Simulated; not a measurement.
C3H4LiMg (doublet)

```xyz
9

C    -1.4654    1.6112    0.9814
C    -1.1280    0.4174    0.9473
C    -0.7576   -0.9963    0.9406
Li   -1.9080    3.5153    0.9255
Mg   -0.1205    2.1711   -0.7503
H    -0.2996   -1.2908    1.8991
H    -1.6397   -1.6364    0.7746
H    -0.0303   -1.2095    0.1395
H     0.9526    1.2402   -1.7198
```

Geometry: B3LYP-D3(BJ)/def2-SVP.

Theory: isolated molecule in a Gaussian basis; Kohn-Sham density functional theory, functional PBE0.

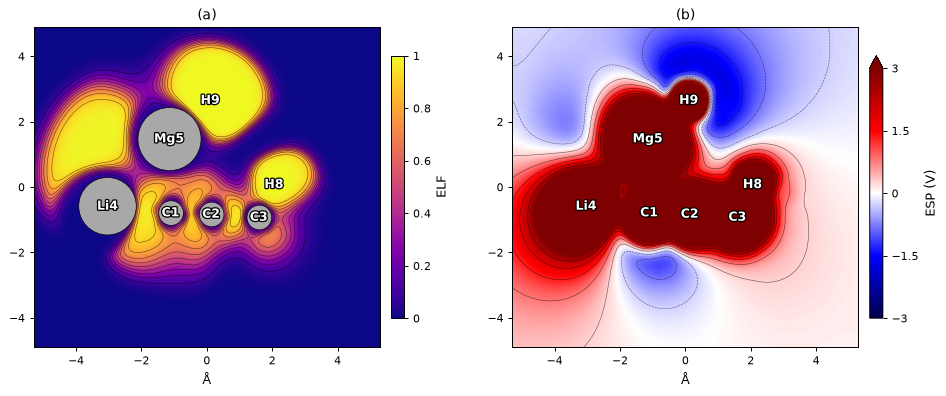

Figure 1. (a) electron localisation function; (b) electrostatic potential on the plane of atoms C2, C1 and Mg5. Grey discs cover the atomic cores in the ELF map.

**Read the bonding off the picture.**

The section cuts through C, Li, Mg and H sites.
C–C (1.24 Å): the ELF peaks at about 0.85 between the atoms; a short, multiple covalent bond.
C–Li (1.96 Å): the ELF peaks at about 0.95 in the valence shell of C, 0.8 Å from its nucleus, and is about 0.90 at the midpoint.
C–Mg (2.26 Å): the ELF peaks at about 0.75 in the valence shell of C, 0.8 Å from its nucleus, and is about 0.45 at the midpoint.
C–H (1.10 Å): the ELF climbs to about 1 towards the hydrogen, as it does in any bond to H; an ordinary covalent bond to hydrogen.
Mg–H (1.72 Å): the ELF climbs to about 1 towards the hydrogen.
In this plane, outside the dense part of the molecule, the potential is most negative (−1.7 V) near H9.

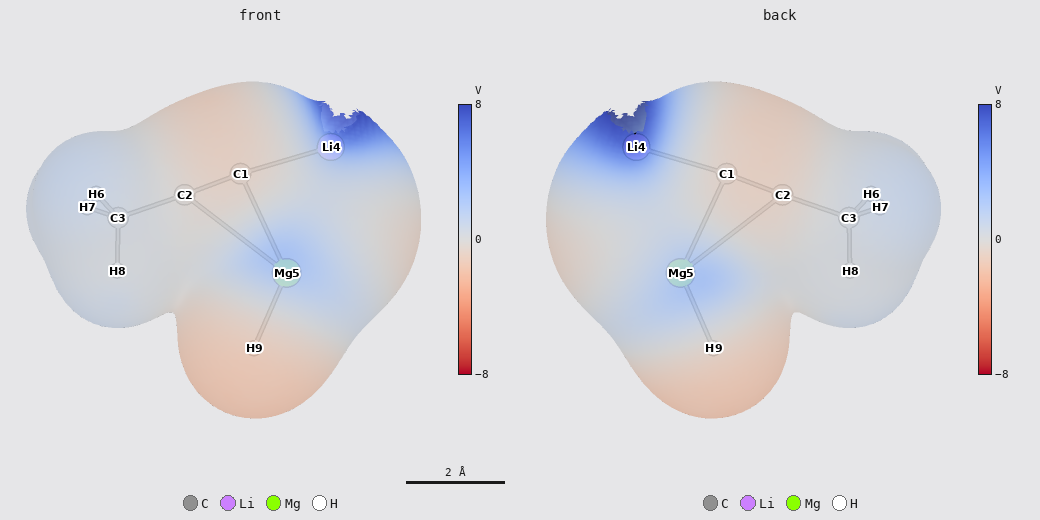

Figure 2. The molecular electrostatic potential painted on the density surface at 0.002 e/bohr³, seen from the front and from behind; the colour scale runs from red (negative) to blue (positive).

**Which sites attract a positive test charge, and which a negative one?**

A positive charge is drawn to the negative regions and a negative charge to the positive ones. The most negative region (about −1.6 V) lies over H9, the most positive (about +7.5 V) over Li4.

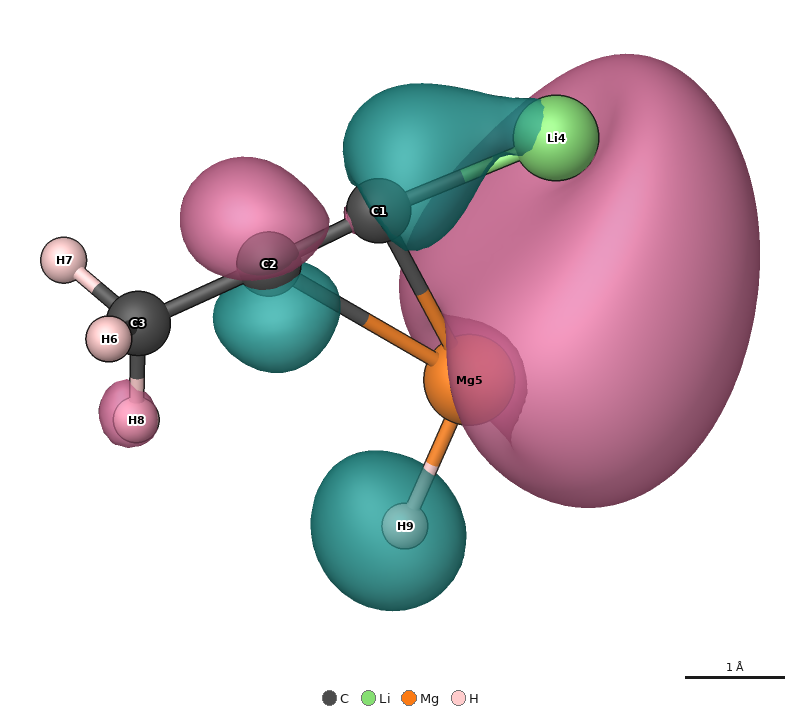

Figure 3. One frontier orbital at ±0.08 Å⁻³ᐟ² (teal and pink are the two phases), seen at a tilt.

**Which orbital is it: HOMO (β) or LUMO (β)?**

The LUMO (β), at −1.44 eV. It lies mainly on Mg5 (about 50 %), Li4 (about 30 %) and C1 (about 10 %).

Time and hardware: the run behind this (9 atoms in its input) needed 20 s (wall time) on 2 threads of Arm Neoverse N1. The command was `dft run input.yaml --threads 2 --pin off --max-ram 4350MiB --events-out events.jsonl --progress --plain --runs-dir runs`. The host was shared, and the program was a development build.
